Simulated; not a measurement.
## CaPd (Pm-3m): Grüneisen parameters

Does CaPd (Pm-3m) expand much on heating, by its phonons?

Method: DFT PBEsol, scalar-relativistic, plane waves, PAW; PAW set soft_1.

## Step 1: Starting point

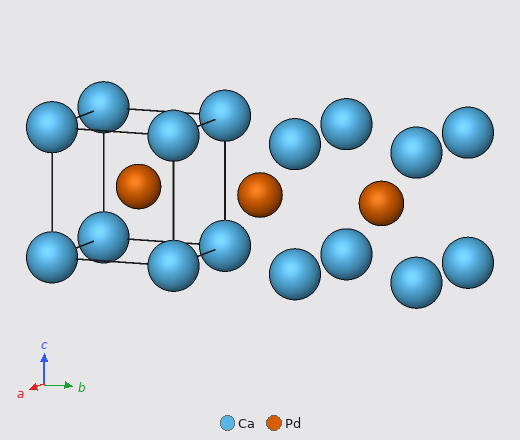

Start, viewed slightly off an axis; calcium blue, palladium orange. 1×3×1 cells are drawn. Some periodic images of atoms are drawn too.

Structure file:

```cif
data_structure
_symmetry_space_group_name_H-M 'P 1'
_symmetry_Int_Tables_number 1
_cell_length_a 3.4682
_cell_length_b 3.4682
_cell_length_c 3.4682
_cell_angle_alpha 90.000
_cell_angle_beta 90.000
_cell_angle_gamma 90.000
_cell_volume 41.72
loop_
_atom_site_label
_atom_site_type_symbol
_atom_site_fract_x
_atom_site_fract_y
_atom_site_fract_z
_atom_site_occupancy
Ca1 Ca 0.00000 0.00000 0.00000 1
Pd2 Pd 0.50000 0.50000 0.50000 1
```

## Step 2: Response at finite wavevector

The cell comes from relaxations at this level that are not shown. Stability and thermal properties need the whole zone. Linear response on a 4×4×4 q mesh gives force constants as far as a supercell of that size would.

input.yaml

```yaml
crystal:
  lattice:
    - [3.4682469573, 0.0, 0.0]
    - [0.0, 3.4682469573, 0.0]
    - [0.0, 0.0, 3.4682469573]
  atoms:
    - { symbol: Ca, position: [0.0, 0.0, 0.0] }
    - { symbol: Pd, position: [0.5, 0.5, 0.5] }
kpoints:
  mp_grid: { grid: [12, 12, 12] }
hamiltonian:
  xc: pbesol
  pseudopotentials: { kind: paw, paw: { folder: soft_1 }, xc_functional: pbe }
scf:
  occupations: { method: methfessel_paxton, width: 0.2 }
output:
  eigenvalues: true
phonons:
  method: dfpt
  qmesh: [4, 4, 4]
  temperatures: { t_max: 1000, t_step: 50 }
  qpath:
    path:
      - [[0.0, 0.0, 0.0], [0.0, 0.5, 0.0], [0.5, 0.5, 0.0], [0.0, 0.0, 0.0], [0.5, 0.5, 0.5], [0.0, 0.5, 0.0]]
      - [[0.5, 0.5, 0.5], [0.5, 0.5, 0.0]]
    npoints: 10
```

The run is started by

```sh
dft run input.yaml --threads 4 --pin off --max-ram 10240MiB --backend cpu --events-out ev --progress --plain --runs-dir out
```

Numbers of over 12 decimals in the logs are rounded to 6 here.

What it wrote:

```text
Engine: dft, aarch64-unknown-linux-gnu
Pseudopotentials: kind: paw
Pseudopotential: Ca, paw, valence charge 10, recommended cutoff 420 eV (normal), soft_1/Ca.paw
Pseudopotential: Pd, paw, valence charge 18, recommended cutoff 420 eV (normal), soft_1/Pd.paw
Functional definition: PBEsol
  exchange = pbesol_x
  correlation = pbesol_c
Crystal: 2 atoms, lattice volume = 41.719 Å³
Basis set: ecut = 420 eV, 799 PW (Γ), exchange–correlation on 48×48×48 points (8 copies of the dense FFT grid, shifted against one another)
Bands: 18, of which v1, the nominal top of the filled ones, is band 14 counted from 1 (13 counted from 0)
Symmetry: 48 space group operations
k-points: 84 of 1728
Non-local potential: Ca, projectors of the file, l = 0: 3, l = 1: 2, l = 2: 2
Non-local potential: Pd, projectors of the file, l = 0: 2, l = 1: 2, l = 2: 2, l = 3: 1
PAW form: soft (Blöchl's): semilocal exchange-correlation on the pseudo side does not see the compensation charge
PAW frozen core: Ca, regenerated for the run's functional, and the local potential with it (the file was generated under x = pbe(κ = 0.804, μ = 0.219515), c = pbe(β = 0.066725))
PAW frozen core: Pd, regenerated for the run's functional, and the local potential with it (the file was generated under x = pbe(κ = 0.804, μ = 0.219515), c = pbe(β = 0.066725))
PAW one-centre angular grid: Ca, 110 points (default); XC on 64 Gauss nodes
PAW one-centre angular grid: Pd, 590 points (default); XC on 64 Gauss nodes
Initial density: superposition of atomic densities (chi_scale 0.1, normalization cell, long waves kept (reshape's long-wave potential 0.00 eV rms))
Initial wavefunctions: pseudopotential atomic-orbital guess
Functional: x = pbesol(κ = 0.804, μ = 0.123457), c = pbesol(β = 0.046)
SCF iter   1: F=—  HF=-8718.001579 eV  |F-HF|=—  |Δ(HF+E_count)|=         —  Δρ=5.21e-1  dr2=2.11e2  ethr=3.10e-3  ⟨swp⟩=7.1  Hψ=19430  notcnv=0
automatic band count: the SCF goes on with 22 bands, as 18 were too few: they end inside the smearing window of the response
preconditioner: auto → none  [metal: Δε(μ)=0.018 eV  Ē_g=5.551 eV  σ=0.200 eV  W_gap=0.08  n_scr=6 (ndim 8)  ℏωp=19.9 eV  f_vac=0.000  D(μ)=1.24/eV (n_scr^D=6)  sad-step TF]
SCF iter   2: F=—  HF=-8709.175698 eV  |F-HF|=—  |Δ(HF+E_count)|=    8.83e0  S|Δr|=    0.00e0  Δρ=3.12e-1  dr2=6.26e1  ethr=3.10e-3  ⟨swp⟩=3.2  Hψ=4281  notcnv=0  defer=144
SCF iter   3: F=—  HF=-8703.832623 eV  |F-HF|=—  |Δ(HF+E_count)|=    5.34e0  S|Δr|=    0.00e0  Δρ=1.49e-1  dr2=1.85e1  ethr=3.10e-3  ⟨swp⟩=3.5  Hψ=4228  notcnv=0  defer=150
SCF iter   4: F=—  HF=-8702.162976 eV  |F-HF|=—  |Δ(HF+E_count)|=    1.67e0  S|Δr|=    0.00e0  Δρ=5.08e-2  dr2=2.07e0  ethr=3.10e-3  ⟨swp⟩=2.1  Hψ=3348  notcnv=0  defer=169
SCF iter   5: F=—  HF=-8701.687666 eV  |F-HF|=—  |Δ(HF+E_count)|=   4.75e-1  S|Δr|=    0.00e0  Δρ=1.58e-2  dr2=9.66e-2  ethr=3.10e-3  ⟨swp⟩=3.0  Hψ=3543  notcnv=0  defer=165
SCF iter   6: F=—  HF=-8701.677071 eV  |F-HF|=—  |Δ(HF+E_count)|=   1.06e-2  S|Δr|=    0.00e0  Δρ=4.81e-3  dr2=2.42e-2  ethr=3.45e-4  ⟨swp⟩=2.2  Hψ=3069  notcnv=0  defer=164
SCF iter   7: F=—  HF=-8701.671120 eV  |F-HF|=—  |Δ(HF+E_count)|=   5.95e-3  S|Δr|=    0.00e0  Δρ=2.08e-3  dr2=3.76e-3  ethr=8.63e-5  ⟨swp⟩=1.2  Hψ=1722  notcnv=0  defer=164
SCF iter   8: F=—  HF=-8701.670406 eV  |F-HF|=—  |Δ(HF+E_count)|=   7.14e-4  S|Δr|=    0.00e0  Δρ=8.72e-4  dr2=7.21e-4  ethr=1.34e-5  ⟨swp⟩=1.0  Hψ=1723  notcnv=0  defer=164
SCF iter   9: F=—  HF=-8701.670213 eV  |F-HF|=—  |Δ(HF+E_count)|=   1.94e-4  S|Δr|=    0.00e0  Δρ=8.86e-5  dr2=7.17e-6  ethr=2.58e-6  ⟨swp⟩=2.3  Hψ=2257  notcnv=0  defer=164
SCF iter  10: F=—  HF=-8701.670211 eV  |F-HF|=—  |Δ(HF+E_count)|=   2.00e-6  S|Δr|=    0.00e0  Δρ=1.92e-5  dr2=2.77e-7  ethr=2.56e-8  ⟨swp⟩=2.1  Hψ=2466  notcnv=0  defer=164
[...]
SCF 1 converged in 13 iterations: F = -8701.670213 eV  dr2 = 4.63e-13
  greatest PAW one-centre occupation: 0.999 electrons in one spin orbital (limit 2), on the Pd atom at site 1 (counted from 0), in its partial waves of l = 0
Initial density: read from a saved state, or passed on in memory by an earlier SCF of this step, an earlier step, the calling program or the single point that the run made first
iter 1 solved again at ethr=1.04e-5 eV; its pass at ethr=3.10e-3 eV (dr2=2.92e-3 eV) is discarded
SCF iter   1: F=—  HF=-8701.670207 eV  |F-HF|=—  |Δ(HF+E_count)|=         —  Δρ=5.05e-6  dr2=3.17e-9  ethr=1.04e-5  ⟨swp⟩=1.7  Hψ=10358  notcnv=0
eigensolver tolerance schedule: the retry pair's looser diagonalisation over-reported the residual by 920352.24 of it (diagonalisation noise at an unbounded share of the residual, at the tolerance the schedule requests for it); recorded, not acted on — ethr = c·dr2/N_el stays at c = 1.0e-1
preconditioner: auto → none  [metal: Δε(μ)=0.083 eV  Ē_g=11.822 eV  σ=0.200 eV  W_gap=0.34  n_scr=6 (ndim 8)  ℏωp=24.4 eV  f_vac=0.000  D(μ)=0.68/eV (n_scr^D=0)]
SCF iter   2: F=—  HF=-8701.670213 eV  |F-HF|=—  |Δ(HF+E_count)|=   5.65e-6  S|Δr|=    0.00e0  Δρ=3.70e-6  dr2=2.87e-9  ethr=1.13e-11  ⟨swp⟩=4.0  Hψ=4305  notcnv=0
SCF iter   3: F=—  HF=-8701.670213 eV  |F-HF|=—  |Δ(HF+E_count)|=  5.86e-10  S|Δr|=    0.00e0  Δρ=2.01e-6  dr2=6.18e-10  ethr=1.03e-11  ⟨swp⟩=2.0  Hψ=2303  notcnv=0
SCF iter   4: F=—  HF=-8701.670213 eV  |F-HF|=—  |Δ(HF+E_count)|=  1.27e-10  S|Δr|=    0.00e0  Δρ=1.21e-6  dr2=1.81e-10  ethr=2.21e-12  ⟨swp⟩=1.0  Hψ=1517  notcnv=0
SCF iter   5: F=—  HF=-8701.670213 eV  |F-HF|=—  |Δ(HF+E_count)|=  2.91e-11  S|Δr|=    0.00e0  Δρ=7.87e-7  dr2=7.49e-11  ethr=1.00e-12  ⟨swp⟩=1.0  Hψ=1512  notcnv=0
SCF iter   6: F=—  HF=-8701.670213 eV  |F-HF|=—  |Δ(HF+E_count)|=  3.64e-12  S|Δr|=    0.00e0  Δρ=6.36e-7  dr2=4.96e-11  ethr=1.00e-12  ⟨swp⟩=1.0  Hψ=1512  notcnv=0
SCF iter   7: F=—  HF=-8701.670213 eV  |F-HF|=—  |Δ(HF+E_count)|=  7.28e-12  S|Δr|=    0.00e0  Δρ=4.46e-7  dr2=2.48e-11  ethr=1.00e-12  ⟨swp⟩=1.0  Hψ=1512  notcnv=0
SCF iter   8: F=—  HF=-8701.670213 eV  |F-HF|=—  |Δ(HF+E_count)|=  1.82e-12  S|Δr|=    0.00e0  Δρ=3.08e-7  dr2=1.17e-11  ethr=1.00e-12  ⟨swp⟩=1.0  Hψ=1512  notcnv=0
SCF iter   9: F=-8701.670213 eV  HF=-8701.670213 eV  |F-HF|=0.00e0  |Δ(HF+E_count)|=  3.64e-12  S|Δr|=    0.00e0  Δρ=1.27e-7  dr2=1.98e-12  ethr=1.00e-12  ⟨swp⟩=2.0  Hψ=3042  notcnv=0
SCF 2 converged in 9 iterations: F = -8701.670213 eV  dr2 = 1.98e-12
phonons: the bands overlap, so this run is a metal and interpolates without the dipole-dipole term. If the crystal is really an insulator or semiconductor, its LO-TO splitting is missing
NSCF: frozen V_eff on 84 k-points
WARN: eigensolver did not converge (k=11): 1 band(s) unlocked after 20 sweeps at ethr=1.15e-12 eV (storage-precision floor; scheduled 1.00e-12 eV) (lowest unlocked band 21, counted from 0; max residual 2.74e-6 eV among the unlocked bands, 2.74e-6 eV over every band; other slots of this pass that fall short are told together in one closing line; warning suppressed until the next SCF loop or pass starts)
NSCF: frozen V_eff on 196 k-points
DFPT response loops at q = (0, 0, 0) (fractional): preconditioner auto → Kerker (q_TF=auto, 2.553 Å⁻¹) (partly filled bands, converged f_vac=0.000); β = 1.00, the filter's whole step (`scf.mixing.beta` (0.50) is not read by the response loops under this deck's `scf.mixing.preconditioner`; to damp them name `kerker` or `kerker_dos`, under which they read `scf.mixing.beta`, and type it under 1.00, their step now; both keys bind the ground state too); Broyden in place of MSR1
NSCF: frozen V_eff on 1176 k-points
DFPT response loops at q = (0, 0, 0.25) (fractional): mixed as the last ones told, above
NSCF: frozen V_eff on 686 k-points
DFPT response loops at q = (0, 0, -0.5) (fractional): mixed as the last ones told, above
NSCF: frozen V_eff on 2016 k-points
DFPT response loops at q = (0, 0.25, 0.25) (fractional): mixed as the last ones told, above
NSCF: frozen V_eff on 1176 k-points
DFPT response loops at q = (0, 0.25, -0.5) (fractional): mixed as the last ones told, above
NSCF: frozen V_eff on 686 k-points
DFPT response loops at q = (0, -0.5, -0.5) (fractional): mixed as the last ones told, above
NSCF: frozen V_eff on 1872 k-points
DFPT response loops at q = (0.25, 0.25, 0.25) (fractional): mixed as the last ones told, above
NSCF: frozen V_eff on 2016 k-points
DFPT response loops at q = (0.25, 0.25, -0.5) (fractional): mixed as the last ones told, above
NSCF: frozen V_eff on 1176 k-points
DFPT response loops at q = (0.25, -0.5, -0.5) (fractional): mixed as the last ones told, above
NSCF: frozen V_eff on 392 k-points
DFPT response loops at q = (-0.5, -0.5, -0.5) (fractional): mixed as the last ones told, above
SCF converged after 13 iterations
Stability not checked: this state was not tested for a lower state beside it, because cold or Methfessel-Paxton smearing, or corrected tetrahedra, fill the levels in a way that the test cannot read (fill_not_monotonic; see scf.lower_state_search)
Free energy (F): -8701.670213 eV
Harris-Foulkes:  -8701.670213 eV  (|F-HF|=0.00e0)
Internal energy: -8701.670571 eV  (E = F + TS)
E sigma→0 (E₀):  -8701.670302 eV
Entropy (-TS):   0.000358 eV (0.179 meV/atom)
Fermi energy:    12.004398 eV
--- Per-component energies (eV) ---
  E_band       = -366.588206
  E_kinetic    = 707.967749
  E_local      = -3140.934033  (includes V_loc(G=0)·N_el)
  E_nonlocal   = 463.582402
  E_hartree    = 1219.410204
  E_xc         = -265.029916
  E_vxc        = -333.705329  (∫ρ·V_xc dr)
  E_paw        = -4590.407245  (= ΣΔE_a)
  E_vpaw       = -502.319654  (= ΣTr[D̂ρ^β])
  E_aug_tail   = 0.000209  (compensation charges beyond the density's cutoff)
  E_ewald      = -3096.681260
  E_core_change = 0.421320  (= ΣΔE_core)
  E_smearing   = 0.000358  (= −TS)
  E_closure    = 0.000000  (closes the sum)
  Σ components = -8701.670213   (vs F -8701.670213, Δ=0.00e0)
--- Band table (eV; the first three rows and the last of 84) ---
  k-point 0: bands = [... 10 lower, 8.5794, 10.0098, 10.0098, 10.0098, 15.1136, 15.1136, 17.9897, 17.9897, ... 4 higher]
  k-point 1: bands = [... 10 lower, 8.6336, 9.9921, 9.9921, 10.0197, 15.0634, 15.0875, 17.6116, 17.6116, ... 4 higher]
  k-point 2: bands = [... 10 lower, 8.7889, 9.9444, 9.9444, 10.0469, 14.9125, 14.9236, 16.9759, 16.9759, ... 4 higher]
  k-point 83: bands = [... 10 lower, 9.1883, 10.6401, 10.6401, 12.4502, 12.4502, 12.4502, 16.8222, 18.6683, ... 4 higher]
--- Phonons (Γ-DFPT): 2 representative perturbations + reference (Σ response iterations 7) ---
  ASR residual: 5.910e-5 → 0.000e0 eV/Å²; symmetrization residual: 1.188e-5 eV/Å²
  ASR residual per site (eV/Å²): 3.75e-5 5.91e-5
  Γ frequencies (cm⁻¹): 0.00 0.00 0.00 160.75 160.75 160.75
--- Phonons (arbitrary-q DFPT): 10 irreducible q on the 4×4×4 mesh ---
  q = [0.0000, 0.0000, 0.0000] (star 1, of the zone-centre solve; hermiticity 8.59e-6, symmetrization 2.19e-12): -0.00 -0.00 0.00 160.75 160.75 160.75
  q = [0.0000, 0.0000, 0.2500] (star 6, 4 solved perturbations in 1848 linear systems a pass and spin channel, the states on 588 of 1728 k-point pairs; hermiticity 2.75e-6, symmetrization 2.16e-12): 53.90 53.90 64.89 147.86 147.86 201.48
  q = [0.0000, 0.0000, -0.5000] (star 3, 4 solved perturbations in 1078 linear systems a pass and spin channel, the states on 343 of 1728 k-point pairs; hermiticity 2.18e-7, symmetrization 1.08e-7): 76.53 91.35 91.35 124.67 124.67 237.05
  q = [0.0000, 0.2500, 0.2500] (star 12, 4 solved perturbations in 3108 linear systems a pass and spin channel, the states on 1008 of 1728 k-point pairs; hermiticity 2.80e-6, symmetrization 3.02e-13): 35.86 71.36 83.03 138.07 187.36 188.27
  q = [0.0000, 0.2500, -0.5000] (star 12, 6 solved perturbations on 588 of 1728 k-point pairs; hermiticity 2.70e-6, symmetrization 7.63e-8): 53.17 67.52 94.14 121.64 177.29 224.16
  q = [0.0000, -0.5000, -0.5000] (star 3, 4 solved perturbations in 1078 linear systems a pass and spin channel, the states on 343 of 1728 k-point pairs; hermiticity 2.06e-6, symmetrization 5.30e-11): 40.46 40.46 96.70 117.27 211.98 211.98
  q = [0.2500, 0.2500, 0.2500] (star 8, 2 solved perturbations on 936 of 1728 k-point pairs; hermiticity 9.57e-7, symmetrization 5.43e-13): 58.67 58.67 81.85 181.27 181.27 181.73
  q = [0.2500, 0.2500, -0.5000] (star 12, 4 solved perturbations in 3108 linear systems a pass and spin channel, the states on 1008 of 1728 k-point pairs; hermiticity 1.82e-6, symmetrization 1.61e-8): 54.74 71.00 78.44 174.18 176.62 218.09
  q = [0.2500, -0.5000, -0.5000] (star 6, 4 solved perturbations in 1848 linear systems a pass and spin channel, the states on 588 of 1728 k-point pairs; hermiticity 1.90e-6, symmetrization 1.66e-8): 58.09 58.09 81.71 176.30 213.71 213.71
  q = [-0.5000, -0.5000, -0.5000] (star 1, 2 solved perturbations on 196 of 1728 k-point pairs; hermiticity 2.67e-9, symmetrization 1.33e-9): 71.51 71.51 71.51 217.54 217.54 217.54
  sum rule: each row above includes the acoustic sum rule's correction from the zone centre's row sums; it moved no ω² by more than (0.50 cm⁻¹)²
  mesh force constants: q→R imaginary residual 2.16e-18; ASR residual 5.910e-5 → 0.000e0 eV/Å²; symmetrization residual 2.665e-15 eV/Å²
  interpolated dispersion: 62 rows × 6 modes
  density of states and harmonic sums: on the 20×20×20 q-mesh, interpolated from the force constants of a 4×4×4 supercell (no non-analytic term)
  largest difference from the sums on the solved wave vectors: F 1.40e-2 eV, S 1.80e-5 and C_V 4.01e-6 eV/K
  zero-point energy: 0.045678 eV/cell   skipped modes (ω ≤ 0): 3   left out of the sums: 6.25e-5 of the cell's modes: C_V's classical limit lies that fraction below 3 k_B per atom; for a crystal, a wire or a layer, F and S can be off by more, and a phonons.interpolated_qmesh denser along its periods is the remedy for the sampling
```

Wall time 4.5 min (4 threads of Arm Neoverse V2, shared host); peak memory 2 GiB.

Reading the cycles: dr2 is the Hartree energy of the density residual (eV), the measure of convergence; HF is the Harris–Foulkes estimate of the energy, which meets the free energy F at convergence.

Numbers from this step:

| Item | Value |
| --- | --- |
| volume per atom | 20.86 Å³ |
| gap on the k-mesh | 0 eV |
| sum-rule residual before enforcement | 5.91e-5 eV/Å² |
| lowest frequency on the path | 0 cm⁻¹ |
| point group | m-3m |
| highest frequency on the path or at a solved wavevector | 237.1 cm⁻¹ |
| mean frequency | 122.8 cm⁻¹ |
| Debye temperature (second moment) | 255 K |
| logarithmic mean frequency | 106.1 cm⁻¹ |
| highest optical mode at the zone centre (no LO-TO term) | 160.8 cm⁻¹ |
| lowest optical zone-centre mode | 160.8 cm⁻¹ |
| lowest mode on the q mesh (acoustic modes at Γ apart) | 35.86 cm⁻¹ |
| zero-point energy per atom | 22.84 meV |
| heat capacity at 300 K | 24.07 J/(mol atoms K) |
| vibrational entropy at 300 K | 42.23 J/(mol atoms K) |
| edges of the widest gap between branches, on path and mesh | 96.7, 117.3 cm⁻¹ |

Frequencies (cm⁻¹) solved at each irreducible wavevector; negative means imaginary. Frequencies by wavevector, by row:

```tsv
q in reciprocal lattice units	star	mode 1	mode 2	mode 3	mode 4	mode 5	mode 6
0 0 0	1	0	0	0	160.8	160.8	160.8
0 0 0.25	6	53.9	53.9	64.9	147.9	147.9	201.5
0 0 -0.5	3	76.5	91.3	91.3	124.7	124.7	237.1
0 0.25 0.25	12	35.9	71.4	83	138.1	187.4	188.3
0 0.25 -0.5	12	53.2	67.5	94.1	121.6	177.3	224.2
0 -0.5 -0.5	3	40.5	40.5	96.7	117.3	212	212
0.25 0.25 0.25	8	58.7	58.7	81.8	181.3	181.3	181.7
0.25 0.25 -0.5	12	54.7	71	78.4	174.2	176.6	218.1
0.25 -0.5 -0.5	6	58.1	58.1	81.7	176.3	213.7	213.7
-0.5 -0.5 -0.5	1	71.5	71.5	71.5	217.5	217.5	217.5
```

Symmetry leaves 10 wavevectors to solve. The lowest mode among them, the acoustic zeros apart, lies at q = (0, 0.25, 0.25) and is real, 35.9 cm⁻¹.

## Step 3: Relaxing at another volume, volume ratio 0.97

The volume is scaled by 0.97 and held; symmetry leaves nothing to relax, so this is a single point. The modes can then be followed against volume.

input.yaml, the sections that differ from step 2:

```yaml
crystal:
  lattice:
    - [3.4332117644, 0.0, 0.0]
    - [0.0, 3.4332117644, 0.0]
    - [0.0, 0.0, 3.4332117644]
  atoms:
    - { symbol: Ca, position: [0.0, 0.0, 0.0] }
    - { symbol: Pd, position: [0.5, 0.5, 0.5] }
output:
  forces: true
  stress: true
  eigenvalues: true
  write_density: true
  write_potential: true
  elf: true
  volumetric_format: npy
# kpoints, hamiltonian, scf: as in step 2
# phonons: removed
```

What it wrote:

```text
[...]
Crystal: 2 atoms, lattice volume = 40.467 Å³
Basis set: ecut = 420 eV, 751 PW (Γ), exchange–correlation on 48×48×48 points (8 copies of the dense FFT grid, shifted against one another)
Bands: 18, of which v1, the nominal top of the filled ones, is band 14 counted from 1 (13 counted from 0)
Symmetry: 48 space group operations
[...]
k-points: 84 of 1728
[...]
--- Band table (eV; the first three rows and the last of 84) ---
  k-point 0: bands = [... 10 lower, 8.9123, 10.4192, 10.4192, 10.4192, 15.6259, 15.6259, 18.5871, 18.5871]
  k-point 1: bands = [... 10 lower, 8.9699, 10.4011, 10.4011, 10.4296, 15.5717, 15.6032, 18.1955, 18.1955]
  k-point 2: bands = [... 10 lower, 9.1349, 10.3524, 10.3524, 10.4584, 15.4210, 15.4388, 17.5359, 17.5359]
  k-point 83: bands = [... 10 lower, 9.5811, 11.0815, 11.0815, 12.8728, 12.8728, 12.8728, 17.4722, 19.2854]
[key lines of the parts left out:]
SCF converged after 11 iterations
Free energy (F): -8701.662297 eV
Fermi energy:    12.480341 eV
P = ⅓ Tr σ = 2.0821 GPa (20.821 kbar)
```

The job ended after 1.5 s (4 threads; peak memory 0.35 GiB).

This step gave:

* pressure: 2.082 GPa
* volume per atom: 20.23 Å³

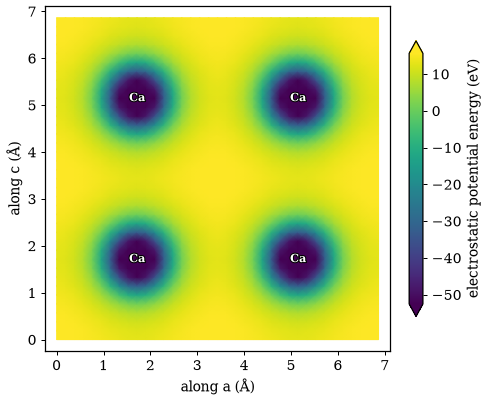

Electrostatic potential energy in the ac plane at fractional y = 0.000, with atoms of Ca within 0.2 Å of it. With pseudopotentials it is smooth inside the atoms' cores, unlike the true potential. The map starts off the cell's origin, so that atoms lie inside it.

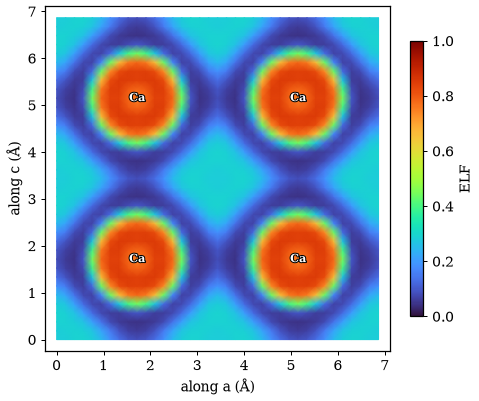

ELF in the ac plane at fractional y = 0.000, with atoms of Ca within 0.2 Å of it. It is the smooth field of the valence electrons, not physical close to the nuclei. The map starts off the cell's origin, so that atoms lie inside it.

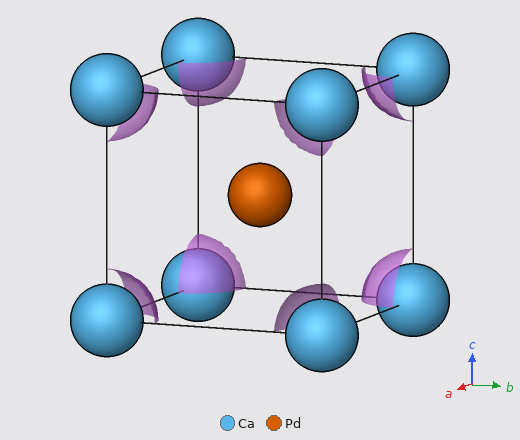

Surface of ELF = 0.78.

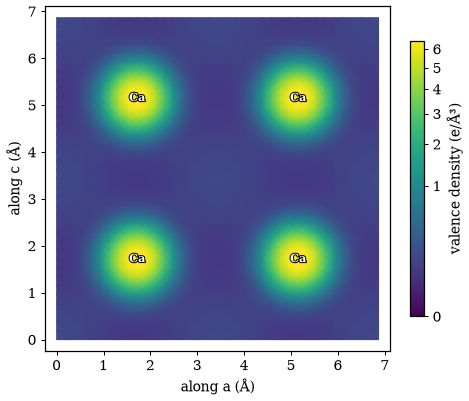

Valence density in the ac plane at fractional y = 0.000, with atoms of Ca within 0.2 Å of it. It is the smooth field of the valence electrons, not physical close to the nuclei. The map starts off the cell's origin, so that atoms lie inside it. The colour scale is stretched toward low values.

The run ends at a pressure of 2.08 GPa.

(Part 1 of 2 ends here.)

[Logs are printed without paths, hosts, clocks, repeated set-up lines and the standing remarks that a program may print on its own settings, such as how far it seeks lower states.]

[Hosts, paths, dates, database ids (printed as entryN), source tags and the programs' standing remarks are cut or masked in the printed files.]
